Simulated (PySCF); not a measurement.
NMR shielding calculation of C5H15AsGe

The run: NMR shielding calculation of C5H15AsGe. Method and program: GIAO PBE0/6-31G* NMR shielding, non-relativistic, gas phase (PySCF 2.14.0).

The geometry comes from this level: GFN2-xTB. Figures and captions count atoms from 1; the log counts them from 0 in places.

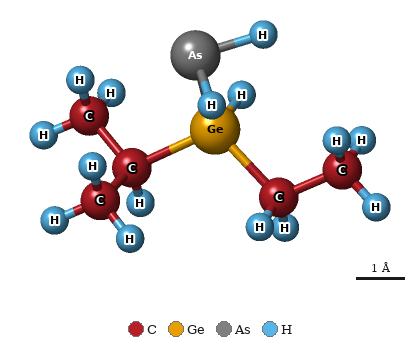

Fig. 1: The structure (ball-and-stick view, seen at a tilt). Sticks mark near contacts. Bond lengths as drawn: As–Ge 2.41 Å, As–H 1.50 Å, C–C 1.52 Å, C–Ge 2.01 to 2.02 Å, C–H 1.09 Å and Ge–H 1.54 Å.

Results in brief

- outcome: converged
- total energy: −4511.089948 hartree
- HOMO: −7.08 eV
- LUMO: 0.60 eV
- dipole moment: 1.29 D
- isotropic shielding, C: 172.9 to 183.4 ppm
- isotropic shielding, Ge: 1535.4 ppm
- isotropic shielding, As: 2121.4 ppm
- isotropic shielding, H: 27.5 to 31.5 ppm
- hardware: 1 CPU thread, shared host
- wall time: 26 s
- peak memory: 0.93 GiB

Remarks

Spin–orbit coupling is left out, which matters for the heavy atoms.

Input file
```
{"job": {"xc": "PBE0", "basis": "6-31G*", "kind": "nmr", "pop": false}, "charge": 0, "multiplicity": 1}
C      3.066090    -0.566052    -0.253054
C      1.650033    -1.066114    -0.018273
Ge     0.266102     0.290415    -0.550629
As     0.477883     2.423920     0.555762
C     -1.596010    -0.419487    -0.249267
C     -1.860892    -0.551658     1.243251
C     -2.606177     0.520183    -0.890461
H      3.255162     0.334988     0.331531
H      3.214575    -0.324885    -1.304725
H      3.801588    -1.316722     0.034022
H      1.482220    -1.981781    -0.585116
H      1.517714    -1.310258     1.037281
H      0.416121     0.455719    -2.072468
H      1.842213     2.631913    -0.028071
H      1.107031     1.756579     1.746360
H     -1.689473    -1.405274    -0.712136
H     -2.872783    -0.908471     1.434445
H     -1.746630     0.420462     1.730281
H     -1.160909    -1.250200     1.700424
H     -2.523616     1.516154    -0.449570
H     -2.425251     0.604528    -1.961288
H     -3.625404     0.165429    -0.739148
```

The first line tells a small driver script what to run in PySCF; the rest is the geometry in Å.

Launch command:
```bash
OMP_NUM_THREADS=1 python <driver script> task.json out
```

The program's output
```
coarse grid: 77728 points
cycle   1  E = -4511.0144228727  dE = -1.024e+00  |g| = 6.062e-01  |ddm| = 4.015e+00
cycle   2  E = -4510.9915575693  dE =  2.287e-02  |g| = 6.947e-01  |ddm| = 1.124e+00
cycle   3  E = -4511.0892534769  dE = -9.770e-02  |g| = 4.864e-02  |ddm| = 6.250e-01
cycle   4  E = -4511.0897588253  dE = -5.053e-04  |g| = 1.830e-02  |ddm| = 7.656e-02
cycle   5  E = -4511.0898442963  dE = -8.547e-05  |g| = 6.044e-03  |ddm| = 2.300e-02
cycle   6  E = -4511.0898517719  dE = -7.476e-06  |g| = 9.535e-04  |ddm| = 5.759e-03
final grid: 162736 points
cycle   7  E = -4511.0899472912  dE = -4.673e-08  |g| = 1.189e-03  |ddm| = 3.575e-03
cycle   8  E = -4511.0899469949  dE =  2.964e-07  |g| = 1.617e-03  |ddm| = 3.116e-03
cycle   9  E = -4511.0899476695  dE = -6.746e-07  |g| = 9.370e-05  |ddm| = 1.733e-03
cycle  10  E = -4511.0899476718  dE = -2.355e-09  |g| = 1.561e-05  |ddm| = 1.276e-04
cycle  11  E = -4511.0899476719  dE = -6.094e-11  |g| = 5.829e-06  |ddm| = 2.177e-05
```

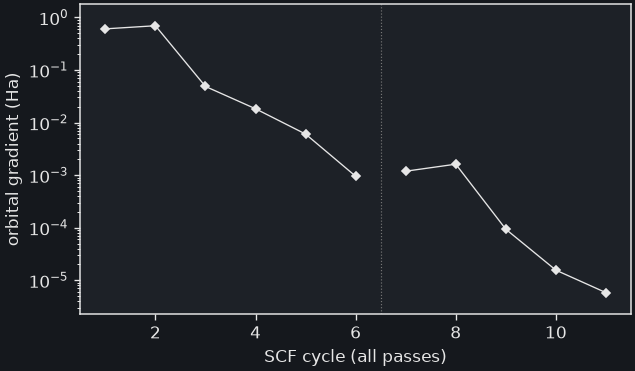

Fig. 2: Convergence of the self-consistent field: orbital gradient against the SCF cycle. The dotted line marks the change from a coarse to the final integration grid. The first 6 cycles use a coarse grid, the final grid takes over at cycle 7, and the field converges after 11 cycles in all.

```
converged SCF energy = -4511.0899476719

GIAO shielding tensors (ppm)
atom      isotropic    diamagn.    paramagn.     s11        s22        s33       span
  0 C      183.424     246.552     -63.128    175.057    179.622    195.592     20.535
  1 C      180.048     246.458     -66.410    170.733    179.789    189.622     18.889
  2 Ge    1535.429    2760.606   -1225.177   1412.800   1540.018   1653.470    240.670
  3 As    2121.446    2877.929    -756.482   1991.784   2056.277   2316.278    324.494
  4 C      172.935     240.422     -67.488    166.717    171.684    180.403     13.685
  5 C      174.765     249.972     -75.207    162.965    168.593    192.737     29.772
  6 C      174.058     248.227     -74.169    158.536    169.247    194.392     35.855
  7 H       31.127      30.506       0.621     25.027     32.748     35.607     10.579
  8 H       31.187      29.780       1.407     26.295     29.616     37.650     11.355
  9 H       30.993      28.988       2.005     25.484     28.139     39.356     13.872
 10 H       31.155      31.662      -0.508     24.873     30.170     38.422     13.549
 11 H       31.305      32.400      -1.095     25.774     31.287     36.855     11.081
 12 H       27.487      31.393      -3.906     21.075     22.797     38.589     17.514
 13 H       30.618      29.837       0.782     22.738     25.674     43.443     20.704
 14 H       30.756      31.041      -0.285     23.168     26.214     42.886     19.718
 15 H       30.723      31.275      -0.552     26.705     28.359     37.104     10.399
 16 H       31.203      31.122       0.081     26.557     28.182     38.869     12.312
 17 H       31.487      32.194      -0.708     26.130     33.182     35.149      9.019
 18 H       31.059      32.171      -1.111     25.452     30.597     37.129     11.677
 19 H       31.109      30.500       0.609     25.585     32.368     35.374      9.790
 20 H       30.952      30.053       0.899     25.656     29.334     37.865     12.209
 21 H       31.200      30.123       1.077     26.533     28.194     38.872     12.339
```

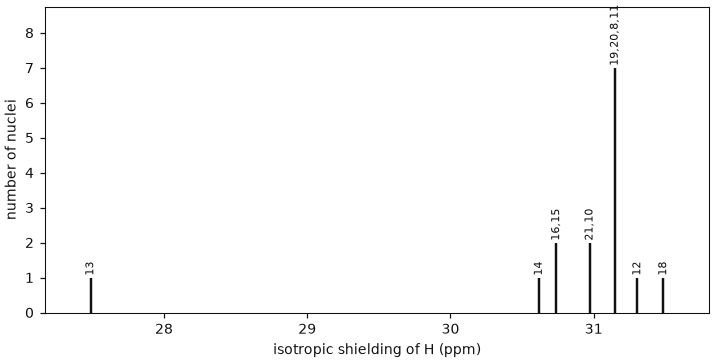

Fig. 3: Isotropic shieldings of the hydrogen nuclei in this fixed geometry, labelled by atom number; shielding grows to the right, so chemical shift grows to the left. The least shielded is H13 (27.5 ppm), the most shielded H18 (31.5 ppm).

Hardware used: one thread of Arm Neoverse V2. The machine was shared with other jobs.
